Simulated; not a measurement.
# A free layer of W2CS2, part 2 of 4

This session takes W2CS2 and sets out to relax the free sheet, then compute the sheet's bands, levels and charges.

DFT PBE+D3(BJ), scalar-relativistic, plane waves, PAW. The steps go on from the part before.

**3. A loose first relaxation**

Edit input.yaml of step 2 so:

```diff
@@ -15,3 +15,3 @@
 kpoints:
-  mp_grid: { grid: [6, 6, 1] }
+  mp_grid: { grid: [9, 9, 1] }
 hamiltonian:
@@ -25 +25,6 @@
   eigenvalues: true
+relax:
+  adjacent_minimum: "off"
+  f_tol: 0.05
+  max_steps: 80
+  cell: { stress_2d_tol: 0.02 }
```

Log:

```text
Warning: crystal.periodic: the lattice vector that does not repeat stood 0.000° off the slab's normal, 34.000 Å along it as the deck builds it. The run solves the slab on a vector along the normal, 35.976 Å long, with every atom where it was (on the deck's vector they left 27.91 Å outside them, and the widest stretch free of ions among them is 1.77 Å). A fractional position that the run reports is one of the run's cell, which starts as this one, and not of the deck's: it goes into a deck with that cell's vectors. The slab on that cell runs as it stands in a deck that lists each atom with its symbol and moment, types crystal.periodic and leaves out crystal.checkpoint, crystal.saddle_side, crystal.structure_sha256, crystal.space_group, crystal.setting, crystal.reduce_to_primitive, crystal.supercell, crystal.defects and each atom's wyckoff. Where those keys changed the vectors of the plane, lay the indices of each lattice_plane and lattice_line anew on these rows. Along the normal they count this vector already. An outside_sphere can name other atoms there (type this run's as sites). In the order of the run's atom list the slab is: crystal.lattice: [[3.14956, 0.0, 0.0], [-1.57478, 2.7275989707, 0.0], [0.0, -0.0, 35.9760530448]]; position: [0.33333333330000003, 0.6666666667000001, 0.5078383347958945]; position: [0.6666666667000001, 0.33333333330000003, 0.4372347658486017]; position: [0.0, 0.0, 0.4725365503222481]; position: [0.0, 0.0, 0.5571487577094613]; position: [0.0, 0.0, 0.3879243429350349];
Warning: RAYON_NUM_THREADS=1 ignored (pool sized by the plan → 1); use --threads N
crystal.periodic: the lattice vector that does not repeat stood 0.000° off the slab's normal, 34.000 Å along it as the deck builds it. The run solves the slab on a vector along the normal, 35.976 Å long, with every atom where it was (on the deck's vector they left 27.91 Å outside them, and the widest stretch free of ions among them is 1.77 Å). A fractional position that the run reports is one of the run's cell, which starts as this one, and not of the deck's: it goes into a deck with that cell's vectors. The slab on that cell runs as it stands in a deck that lists each atom with its symbol and moment, types crystal.periodic and leaves out crystal.checkpoint, crystal.saddle_side, crystal.structure_sha256, crystal.space_group, crystal.setting, crystal.reduce_to_primitive, crystal.supercell, crystal.defects and each atom's wyckoff. Where those keys changed the vectors of the plane, lay the indices of each lattice_plane and lattice_line anew on these rows. Along the normal they count this vector already. An outside_sphere can name other atoms there (type this run's as sites). In the order of the run's atom list the slab is: crystal.lattice: [[3.14956, 0.0, 0.0], [-1.57478, 2.7275989707, 0.0], [0.0, -0.0, 35.9760530448]]; position: [0.33333333330000003, 0.6666666667000001, 0.5078383347958945]; position: [0.6666666667000001, 0.33333333330000003, 0.4372347658486017]; position: [0.0, 0.0, 0.4725365503222481]; position: [0.0, 0.0, 0.5571487577094613]; position: [0.0, 0.0, 0.3879243429350349];
Engine: dft, aarch64-unknown-linux-gnu
Pseudopotentials: kind: paw
Pseudopotential: W, paw, valence charge 14, recommended cutoff 420 eV (normal), W.paw
Pseudopotential: C, paw, valence charge 4, recommended cutoff 420 eV (normal), C.paw
Pseudopotential: S, paw, valence charge 6, recommended cutoff 420 eV (normal), S.paw
Functional definition: PBE
  parameter kappa = 0.804
  parameter beta = 0.06672455060314922
  exchange = pbe_x(kappa = kappa, mu = beta*pi^2/3)
  correlation = pbe_c(beta = beta)
Crystal: 5 atoms, lattice volume = 309.061 Å³
Basis set: ecut = 420 eV, 5965 PW (Γ), exchange–correlation on 48×48×486 points (8 copies of the dense FFT grid, shifted against one another)
Bands: 27, of which v1, the nominal top of the filled ones, is band 22 counted from 1 (21 counted from 0)
Symmetry: 12 space group operations
Space group: P-3m1 (ITA 164), of the structure as read, at distance tolerance 6.8e-5 Å
k-points: 12 of 81
Non-local potential: W, projectors of the file, l = 0: 3, l = 1: 2, l = 2: 2, l = 3: 1
Non-local potential: C, projectors of the file, l = 0: 2, l = 1: 2, l = 2: 1
Non-local potential: S, projectors of the file, l = 0: 2, l = 1: 2, l = 2: 2
PAW form: soft (Blöchl's): semilocal exchange-correlation on the pseudo side does not see the compensation charge
PAW one-centre angular grid: W, 590 points (default); XC on 64 Gauss nodes
PAW one-centre angular grid: C, 110 points (default); XC on 64 Gauss nodes
PAW one-centre angular grid: S, 110 points (default); XC on 64 Gauss nodes
Initial density: superposition of atomic densities (neutral atoms: chi_scale 0, normalization atom), corrected by the library's trained network
Initial wavefunctions: pseudopotential atomic-orbital guess
Functional: x = pbe(κ = 0.804, μ = 0.2195149727645171), c = pbe(β = 0.06672455060314922)
SCF iter   1: F=—  HF=-22827.952078 eV  |F-HF|=—  |Δ(HF+E_count)|=         —  Δρ=4.08e-3  dr2=7.13e-2  ethr=1.77e-3  ⟨swp⟩=12.0  Hψ=2449  notcnv=0
preconditioner: auto → LDOS  [insulator: Δε(μ)=0.278 eV  Ē_g=7.739 eV  σ=0.100 eV  W_gap=0.63  n_scr=22 (ndim 8)  ℏωp=11.2 eV  f_vac=0.727  D(μ)=1.98/eV (n_scr^D=12)  ε∞_Penn≈3.1  β→1.0]
SCF iter   2: F=—  HF=-22827.972027 eV  |F-HF|=—  |Δ(HF+E_count)|=   1.99e-2  Δρ=3.30e-3  dr2=1.52e-1  ethr=1.62e-4  ⟨swp⟩=3.5  Hψ=1009  notcnv=0  defer=7
SCF iter   3: F=—  HF=-22827.952356 eV  |F-HF|=—  |Δ(HF+E_count)|=   1.97e-2  Δρ=1.84e-3  dr2=7.57e-2  ethr=1.62e-4  ⟨swp⟩=3.9  Hψ=808  notcnv=0  defer=7
SCF iter   4: F=—  HF=-22827.945250 eV  |F-HF|=—  |Δ(HF+E_count)|=   7.11e-3  Δρ=5.10e-4  dr2=3.94e-3  ethr=1.62e-4  ⟨swp⟩=2.3  Hψ=391  notcnv=0  defer=7
SCF iter   5: F=—  HF=-22827.945055 eV  |F-HF|=—  |Δ(HF+E_count)|=   1.94e-4  Δρ=1.28e-4  dr2=1.31e-4  ethr=8.95e-6  ⟨swp⟩=3.4  Hψ=636  notcnv=0  defer=7
SCF iter   6: F=—  HF=-22827.945054 eV  |F-HF|=—  |Δ(HF+E_count)|=   1.68e-6  Δρ=6.02e-5  dr2=2.26e-5  ethr=2.98e-7  ⟨swp⟩=3.6  Hψ=770  notcnv=0  defer=7
SCF iter   7: F=—  HF=-22827.945107 eV  |F-HF|=—  |Δ(HF+E_count)|=   5.38e-5  Δρ=1.60e-5  dr2=6.40e-7  ethr=5.14e-8  ⟨swp⟩=3.1  Hψ=710  notcnv=0  defer=7
iter 8 did not close the SCF: its close was put off until two iterations running show no level that it waits for move by more than its bar (scf_convergence_deferred on its scf_iter line)
SCF iter   8: F=-22827.945108 eV  HF=-22827.945108 eV  |F-HF|=9.87e-8  |Δ(HF+E_count)|=   1.05e-6  Δρ=5.27e-6  dr2=9.52e-8  ethr=2.27e-10  ⟨swp⟩=17.5  Hψ=2534  notcnv=0
iter 9 did not close the SCF: its close was put off until two iterations running show no level that it waits for move by more than its bar (scf_convergence_deferred on its scf_iter line)
SCF iter   9: F=-22827.945109 eV  HF=-22827.945109 eV  |F-HF|=8.50e-9  |Δ(HF+E_count)|=   1.35e-7  Δρ=7.69e-7  dr2=3.01e-9  ethr=2.16e-10  ⟨swp⟩=4.8  Hψ=1637  notcnv=0
SCF iter  10: F=-22827.945109 eV  HF=-22827.945109 eV  |F-HF|=2.62e-9  |Δ(HF+E_count)|=   7.60e-9  Δρ=1.99e-7  dr2=7.34e-11  ethr=6.85e-12  ⟨swp⟩=3.2  Hψ=1303  notcnv=0
SCF 1 converged in 10 iterations: F = -22827.945109 eV  dr2 = 7.34e-11
relax step   1: F+E_penalty+E_count = -22827.94510854 eV  Δ(F+E_penalty+E_count) = +0.000e0 eV  max|allowed force component| = 2.618e0 eV/Å  Δτ_max = 0.0000 Å  P = -15.375 N/m  Ω = 309.061 Å³  fix = [c, alpha, beta]  reactions: c -0.000 N/m  (10 SCF iters, dr2 threshold 1.00e-7 eV, accepted)
Crystal: 5 atoms, lattice volume = 279.755 Å³
Basis set: ecut = 420 eV, 5317 PW (Γ), exchange–correlation on 48×48×486 points (8 copies of the dense FFT grid, shifted against one another)
Initial density: handed on by an earlier stage of this run
Initial wavefunctions: those handed on with the density
iter 1 solved again at ethr=1.12e-3 eV; its pass at ethr=3.10e-3 eV (dr2=4.91e-1 eV) is discarded
SCF iter   1: F=—  HF=-22828.453986 eV  |F-HF|=—  |Δ(HF+E_count)|=         —  Δρ=8.44e-3  dr2=4.86e-1  ethr=1.12e-3  ⟨swp⟩=1.2  Hψ=3262  notcnv=0
preconditioner: auto → LDOS  [insulator: Δε(μ)=0.139 eV  Ē_g=8.819 eV  σ=0.100 eV  W_gap=0.57  n_scr=22 (ndim 8)  ℏωp=11.7 eV  f_vac=0.736  D(μ)=0.87/eV (n_scr^D=8)  ε∞_Penn≈2.8  β→1.0]
SCF iter   2: F=—  HF=-22828.846529 eV  |F-HF|=—  |Δ(HF+E_count)|=   3.93e-1  Δρ=1.21e-2  dr2=3.63e0  ethr=1.11e-3  ⟨swp⟩=6.0  Hψ=968  notcnv=0  recentre
SCF iter   3: F=—  HF=-22828.382261 eV  |F-HF|=—  |Δ(HF+E_count)|=   4.64e-1  Δρ=3.62e-3  dr2=1.16e-1  ethr=1.11e-3  ⟨swp⟩=6.2  Hψ=906  notcnv=0  defer=10
SCF iter   4: F=—  HF=-22828.367701 eV  |F-HF|=—  |Δ(HF+E_count)|=   1.46e-2  Δρ=6.78e-4  dr2=1.33e-3  ethr=2.65e-4  ⟨swp⟩=3.2  Hψ=555  notcnv=0  defer=10
SCF iter   5: F=—  HF=-22828.367938 eV  |F-HF|=—  |Δ(HF+E_count)|=   2.37e-4  Δρ=1.82e-4  dr2=1.02e-4  ethr=3.03e-6  ⟨swp⟩=3.9  Hψ=820  notcnv=0  defer=10
SCF iter   6: F=—  HF=-22828.368004 eV  |F-HF|=—  |Δ(HF+E_count)|=   6.54e-5  Δρ=5.29e-5  dr2=1.05e-5  ethr=2.33e-7  ⟨swp⟩=4.0  Hψ=783  notcnv=0  defer=10
SCF iter   7: F=—  HF=-22828.368003 eV  |F-HF|=—  |Δ(HF+E_count)|=   4.04e-7  Δρ=1.66e-5  dr2=1.06e-6  ethr=2.38e-8  ⟨swp⟩=3.2  Hψ=668  notcnv=0  defer=10
SCF iter   8: F=-22828.368004 eV  HF=-22828.368004 eV  |F-HF|=5.53e-8  |Δ(HF+E_count)|=   3.63e-7  Δρ=6.46e-6  dr2=1.24e-7  ethr=1.14e-9  ⟨swp⟩=21.4  Hψ=2484  notcnv=0
SCF 2 converged in 8 iterations: F = -22828.368004 eV  dr2 = 1.24e-7
relax step   2: F+E_penalty+E_count = -22828.36800370 eV  Δ(F+E_penalty+E_count) = -4.229e-1 eV  max|allowed force component| = 2.707e0 eV/Å  Δτ_max = 0.1350 Å  P = +11.555 N/m  Ω = 279.755 Å³  energy of the carried Pulay correction = +4.898e-3 eV  fix = [c, alpha, beta]  reactions: c +0.000 N/m  (8 SCF iters, dr2 threshold 5.00e-7 eV, accepted)
Crystal: 5 atoms, lattice volume = 290.216 Å³
Basis set: ecut = 420 eV, 5641 PW (Γ), exchange–correlation on 48×48×486 points (8 copies of the dense FFT grid, shifted against one another)
iter 1 solved again at ethr=2.13e-4 eV; its pass at ethr=3.10e-3 eV (dr2=9.38e-2 eV) is discarded
SCF iter   1: F=—  HF=-22828.656630 eV  |F-HF|=—  |Δ(HF+E_count)|=         —  Δρ=4.18e-3  dr2=9.51e-2  ethr=2.13e-4  ⟨swp⟩=2.6  Hψ=2954  notcnv=0
preconditioner: auto → LDOS  [metal: Δε(μ)=0.142 eV  Ē_g=8.369 eV  σ=0.100 eV  W_gap=0.49  n_scr=22 (ndim 8)  ℏωp=11.5 eV  f_vac=0.732  D(μ)=1.76/eV (n_scr^D=12)  β→1.0]
SCF iter   2: F=—  HF=-22828.690623 eV  |F-HF|=—  |Δ(HF+E_count)|=   3.40e-2  Δρ=4.17e-3  dr2=3.76e-1  ethr=2.13e-4  ⟨swp⟩=4.2  Hψ=832  notcnv=0  recentre
SCF iter   3: F=—  HF=-22828.642078 eV  |F-HF|=—  |Δ(HF+E_count)|=   4.85e-2  Δρ=1.57e-3  dr2=2.18e-2  ethr=2.13e-4  ⟨swp⟩=3.4  Hψ=740  notcnv=0  defer=5
SCF iter   4: F=—  HF=-22828.639360 eV  |F-HF|=—  |Δ(HF+E_count)|=   2.72e-3  Δρ=2.26e-4  dr2=1.91e-4  ethr=4.96e-5  ⟨swp⟩=2.7  Hψ=530  notcnv=0  defer=6
SCF iter   5: F=—  HF=-22828.639614 eV  |F-HF|=—  |Δ(HF+E_count)|=   2.54e-4  Δρ=9.51e-5  dr2=5.97e-5  ethr=4.35e-7  ⟨swp⟩=4.3  Hψ=873  notcnv=0  defer=5
SCF iter   6: F=—  HF=-22828.639608 eV  |F-HF|=—  |Δ(HF+E_count)|=   5.76e-6  Δρ=2.70e-5  dr2=3.13e-6  ethr=1.36e-7  ⟨swp⟩=3.2  Hψ=558  notcnv=0  defer=5
SCF iter   7: F=-22828.639609 eV  HF=-22828.639609 eV  |F-HF|=1.44e-7  |Δ(HF+E_count)|=   7.26e-7  Δρ=4.92e-6  dr2=6.15e-8  ethr=1.14e-9  ⟨swp⟩=18.6  Hψ=2548  notcnv=0
the search or the solves at the SCF's close seem to have found levels that the self-consistency loop had missed (the run counts 1). By its estimate they hold under 1e-12 electrons; where the run keeps them, the occupations were computed again with them
SCF 3 converged in 7 iterations: F = -22828.639609 eV  dr2 = 6.15e-8
relax step   3: F+E_penalty+E_count = -22828.63960933 eV  Δ(F+E_penalty+E_count) = -2.716e-1 eV  max|allowed force component| = 7.271e-1 eV/Å  Δτ_max = 0.0744 Å  P = -2.259 N/m  Ω = 290.216 Å³  energy of the carried Pulay correction = +3.095e-3 eV  fix = [c, alpha, beta]  reactions: c -0.000 N/m  (7 SCF iters, dr2 threshold 5.00e-7 eV, accepted)
[... 10 lines left out ...]
relax step   4: F+E_penalty+E_count = -22828.66478569 eV  Δ(F+E_penalty+E_count) = -2.518e-2 eV  max|allowed force component| = 8.462e-2 eV/Å  Δτ_max = 0.0311 Å  P = -0.819 N/m  Ω = 289.946 Å³  energy of the carried Pulay correction = +3.140e-3 eV  fix = [c, alpha, beta]  reactions: c -0.000 N/m  (6 SCF iters, dr2 threshold 5.00e-7 eV, accepted)
[... 9 lines left out ...]
relax step   5: F+E_penalty+E_count = -22828.66604060 eV  Δ(F+E_penalty+E_count) = -1.255e-3 eV  max|allowed force component| = 3.357e-2 eV/Å  Δτ_max = 0.0031 Å  P = -0.330 N/m  Ω = 289.193 Å³  energy of the carried Pulay correction = +3.268e-3 eV  fix = [c, alpha, beta]  reactions: c -0.000 N/m  (5 SCF iters, dr2 threshold 5.00e-7 eV, accepted)
[... 10 lines left out ...]
relax step   6: F+E_penalty+E_count = -22828.66644970 eV  Δ(F+E_penalty+E_count) = -4.091e-4 eV  max|allowed force component| = 4.576e-3 eV/Å  Δτ_max = 0.0041 Å  P = +0.002 N/m  Ω = 288.581 Å³  energy of the carried Pulay correction = +3.372e-3 eV  fix = [c, alpha, beta]  reactions: c +0.000 N/m  (5 SCF iters, dr2 threshold 1.05e-7 eV, accepted)
[... 12 lines left out ...]
relax step   7: F+E_penalty+E_count = -22828.66375951 eV  Δ(F+E_penalty+E_count) = +2.690e-3 eV  max|allowed force component| = 5.007e-3 eV/Å  Δτ_max = 0.0000 Å  P = -0.037 N/m  Ω = 288.581 Å³  fix = [c, alpha, beta]  reactions: c -0.000 N/m  stress off target by 3.65e-2 N/m on what of the cell is left free  SCF on the basis re-selected at this cell (its energy is not comparable with the rows above)  (8 SCF iters)
[... 10 lines left out ...]
relax step   8: F+E_penalty+E_count = -22828.66377894 eV  Δ(F+E_penalty+E_count) = -1.943e-5 eV  max|allowed force component| = 6.054e-5 eV/Å  Δτ_max = 0.0006 Å  P = -0.000 N/m  Ω = 288.505 Å³  energy of the carried Pulay correction = +1.366e-5 eV  fix = [c, alpha, beta]  reactions: c -0.000 N/m  (5 SCF iters, dr2 threshold 1.29e-9 eV, accepted)
iter 1 solved again at ethr=3.07e-7 eV; its pass at ethr=3.10e-3 eV (dr2=1.35e-4 eV) is discarded
SCF iter   1: F=—  HF=-22828.663514 eV  |F-HF|=—  |Δ(HF+E_count)|=         —  Δρ=1.08e-6  dr2=3.49e-9  ethr=3.07e-7  ⟨swp⟩=7.3  Hψ=4307  notcnv=0
eigensolver tolerance schedule: the retry pair's looser diagonalisation over-reported the residual by 38715.16 of it (diagonalisation noise at an unbounded share of the residual, at the tolerance the schedule requests for it); recorded, not acted on — ethr = c·dr2/N_el stays at c = 1.0e-1
preconditioner: auto → LDOS  [insulator: Δε(μ)=0.153 eV  Ē_g=8.463 eV  σ=0.100 eV  W_gap=0.50  n_scr=22 (ndim 8)  ℏωp=11.6 eV  f_vac=0.733  D(μ)=1.75/eV (n_scr^D=10)  ε∞_Penn≈2.9  β→1.0]
SCF iter   2: F=—  HF=-22828.663770 eV  |F-HF|=—  |Δ(HF+E_count)|=   2.56e-4  Δρ=1.24e-6  dr2=8.37e-9  ethr=7.94e-12  ⟨swp⟩=8.3  Hψ=1792  notcnv=0
SCF iter   3: F=—  HF=-22828.663770 eV  |F-HF|=—  |Δ(HF+E_count)|=   2.26e-9  Δρ=4.99e-7  dr2=1.51e-9  ethr=7.94e-12  ⟨swp⟩=4.0  Hψ=812  notcnv=0
SCF iter   4: F=—  HF=-22828.663770 eV  |F-HF|=—  |Δ(HF+E_count)|=  5.06e-10  Δρ=3.14e-7  dr2=3.10e-10  ethr=3.43e-12  ⟨swp⟩=2.8  Hψ=479  notcnv=0
SCF iter   5: F=—  HF=-22828.663770 eV  |F-HF|=—  |Δ(HF+E_count)|=   1.77e-9  Δρ=5.66e-8  dr2=2.80e-11  ethr=1.00e-12  ⟨swp⟩=3.5  Hψ=716  notcnv=0
SCF iter   6: F=-22828.663770 eV  HF=-22828.663770 eV  |F-HF|=4.73e-11  |Δ(HF+E_count)|=  2.55e-11  Δρ=2.59e-8  dr2=1.75e-12  ethr=1.00e-12  ⟨swp⟩=14.8  Hψ=2925  notcnv=0
SCF 9 converged in 6 iterations: F = -22828.663770 eV  dr2 = 1.75e-12
relax step   9: F+E_penalty+E_count = -22828.66377032 eV  Δ(F+E_penalty+E_count) = +8.625e-6 eV  max|allowed force component| = 6.101e-5 eV/Å  Δτ_max = 0.0000 Å  P = -0.000 N/m  Ω = 288.505 Å³  fix = [c, alpha, beta]  reactions: c -0.000 N/m  stress off target by 3.44e-4 N/m on what of the cell is left free  SCF on the basis re-selected at this cell (its energy is not comparable with the rows above)  (6 SCF iters)
basis re-selected at this cell: Δ(F+E_penalty+E_count) = +8.625e-6 eV, ΔP = -0.000 N/m vs the last step (what re-selecting the basis moved, of the pressure what is left beyond the Pulay correction that the steps carried, after the strain that the cell walked since its last selection, with what the two solves' SCF thresholds leave and, on support functions, any second-order correction that the steps lacked; it is no measure of the basis error at this ecutwfc). This SCF's stress stands 3.44e-4 N/m from its target on what of the cell is left free (relax.cell.stress_2d_tol is 2.00e-2 N/m) and its largest allowed force component is 6.10e-5 eV/Å (relax.f_tol is 5.00e-2 eV/Å): within both
SCF converged after 6 iterations
Free energy (F): -22828.663770 eV
Harris-Foulkes:  -22828.663770 eV  (|F-HF|=4.73e-11)
Internal energy: -22828.655024 eV  (E = F + TS)
E sigma→0 (E₀):  -22828.659397 eV
Entropy (-TS):   -0.008747 eV (-1.749 meV/atom)
Fermi energy:    -5.101981 eV
--- Per-component energies (eV) ---
  E_band       = -1152.532851
  E_kinetic    = 1210.193583
  E_local      = -149426.228524  (includes V_loc(G=0)·N_el)
  E_nonlocal   = 83.513617
  E_hartree    = 73981.242105
  E_xc         = -779.092442
  E_vxc        = -716.009020  (∫ρ·V_xc dr)
  E_paw        = -18424.541907  (= ΣΔE_a)
  E_vpaw       = -266.486597  (= ΣTr[D̂ρ^β])
  E_aug_tail   = -0.000114  (compensation charges beyond the density's cutoff)
  E_ewald      = 70528.105643
  E_disp       = -1.846985  (pairwise vdW)
  E_smearing   = -0.008747  (= −TS)
  E_closure    = -0.000000  (closes the sum)
  Σ components = -22828.663770   (vs F -22828.663770, Δ=0.00e0)
--- Forces (eV/Å), atoms counted from 1 ---
  atom   1  W      0.00000000    -0.00000000     0.00006101
  atom   2  W      0.00000000     0.00000000    -0.00006101
  atom   3  C      0.00000000     0.00000000     0.00000000
  atom   4  S      0.00000000     0.00000000     0.00005429
  atom   5  S      0.00000000     0.00000000    -0.00005429
  max |Σ_I F_I| component: 2.31e-18 eV/Å
--- 2D stress c σ (N/m, compression-positive) ---
       -0.000344       0.000000      -0.000000
       -0.000000      -0.000344      -0.000000
       -0.000000      -0.000000      -0.000000
  P = ½ c Tr σ = -0.0003 N/m
--- Band table (eV; the first three rows and the last of 12) ---
  k-point 0: bands = ["-79.5623", "-79.5497", "-44.0395", "-43.8021", "-43.6028", "-43.6028", "-43.5829", "-43.5829", "-20.5986", "-20.0838", "-17.6301", "-13.2356", "-10.3685", "-9.2260", "-9.2260", "-7.8822", "-7.8822", "-7.7504", "-6.8064", "-6.8064", "-6.6680", "-5.2516", "-5.2516", "-3.4651", "-2.6914", "-2.6914", "-1.7462"]
  k-point 1: bands = ["-79.5583", "-79.5464", "-44.0233", "-43.8008", "-43.6634", "-43.6436", "-43.6199", "-43.5946", "-20.3552", "-19.9027", "-17.5536", "-12.9263", "-10.3456", "-9.7277", "-9.0813", "-8.5904", "-7.8106", "-7.7812", "-7.1977", "-7.1812", "-6.5235", "-5.7434", "-5.0797", "-3.2260", "-2.6359", "-2.5828", "-2.1785"]
  k-point 2: bands = ["-79.5480", "-79.5380", "-43.9846", "-43.8486", "-43.7948", "-43.7604", "-43.6614", "-43.6260", "-19.6987", "-19.4124", "-17.3623", "-12.1997", "-10.7147", "-10.3387", "-9.6284", "-9.0250", "-8.8399", "-7.7044", "-7.4158", "-7.4038", "-6.9377", "-6.1359", "-4.6729", "-3.2637", "-2.6172", "-2.4334", "-2.0875"]
  k-point 11: bands = ["-79.5205", "-79.5205", "-44.0119", "-43.9606", "-43.9606", "-43.9432", "-43.7883", "-43.7883", "-17.8451", "-17.8288", "-16.5438", "-12.0132", "-12.0132", "-10.8402", "-10.8402", "-10.4327", "-9.5021", "-9.5021", "-9.0272", "-8.2290", "-5.5870", "-5.5870", "-3.2368", "-3.2368", "-1.8603", "-1.8603", "-1.7838"]
--- Relaxed structure (7 steps of the walk, 7 accepted, 2 SCFs on fresh bases) ---
  F+E_penalty+E_count = -22828.66377032 eV   max|allowed force component| = 6.101e-5 eV/Å   (the final SCF, on the basis selected at the relaxed cell)
  cell:  # Å, volume = 288.5046 Å³
    - [3.0430164223262945, -3.8279340519035624e-33, -4.8599854102999034e-82]
    - [-1.5215082111631473, 2.6353295258678067, -1.662658181961068e-80]
    - [-5.551349805029646e-81, -2.2250372971116963e-79, 35.9760530448]
  atoms:
    - { symbol: W, position: [0.3333333333333334, 0.6666666666666669, 0.5095529668760392] }
    - { symbol: W, position: [0.6666666666666669, 0.3333333333333334, 0.435520133768457] }
    - { symbol: C, position: [2.076543138350454e-34, -1.2132977232462493e-33, 0.4725365503222481] }
    - { symbol: S, position: [-5.6937910004749e-19, -1.1387582000949832e-18, 0.5548157856089102] }
    - { symbol: S, position: [5.6937910004749e-19, 1.138758200094984e-18, 0.39025731503558614] }
```

It took 61 s on 1 thread, shared host; peak memory 0.53 GiB.

Step by step:

| step | energy from step 1 (eV/cell) | largest force component (eV/Å) |
| --- | --- | --- |
| 1 | 0.0000 | 2.6180 |
| 2 | -0.4229 | 2.7071 |
| 3 | -0.6945 | 0.7271 |
| 4 | -0.7197 | 0.0846 |
| 5 | -0.7209 | 0.0336 |
| 6 | -0.7213 | 0.0046 |
| 7 | -0.7187 | 0.0050 |
| 8 | -0.7187 | 0.0001 |
| 9 | -0.7187 | 0.0001 |

Step 1 is the start. Steps 7, 9 each repeat the geometry before them on a plane-wave basis chosen anew, so the energy can jump there without any move.

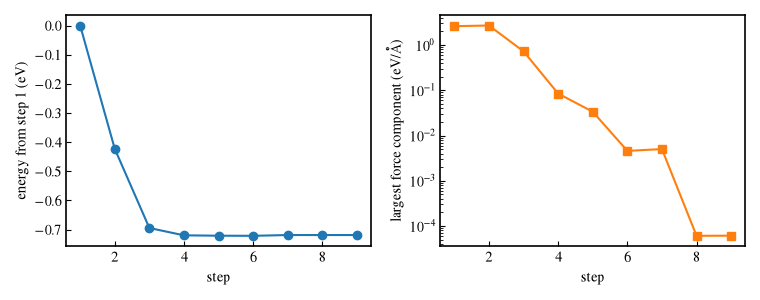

Energy and largest force along the relaxation.

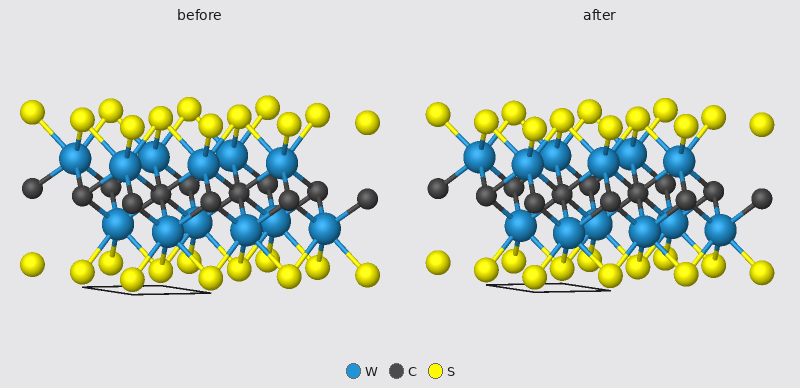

The structure before (left) and after (right) the relaxation, drawn at the same scale.

|  | before | after | change |
| --- | --- | --- | --- |
| a (Å) | 3.150 | 3.043 | -3.4 % |
| b (Å) | 3.150 | 3.043 | -3.4 % |
| γ (°) | 120.00 | 120.00 | -0.0 % |
| thickness between outer atoms (Å) | 6.088 | 5.920 | -2.8 % |

Read from this run: work function 5.10 eV.

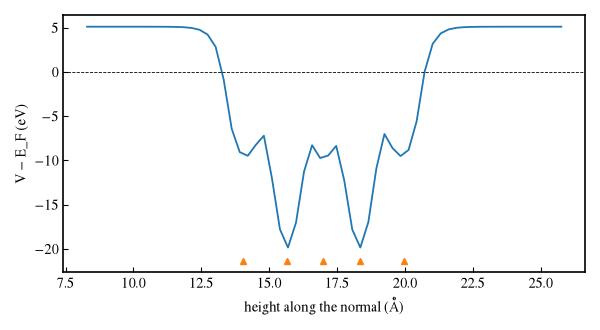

Plane-averaged electrostatic potential energy of an electron across the slab, counted from the Fermi level; triangles mark the atomic planes. The flat parts are the vacuum levels.

(Part 2 of 4 ends here.)
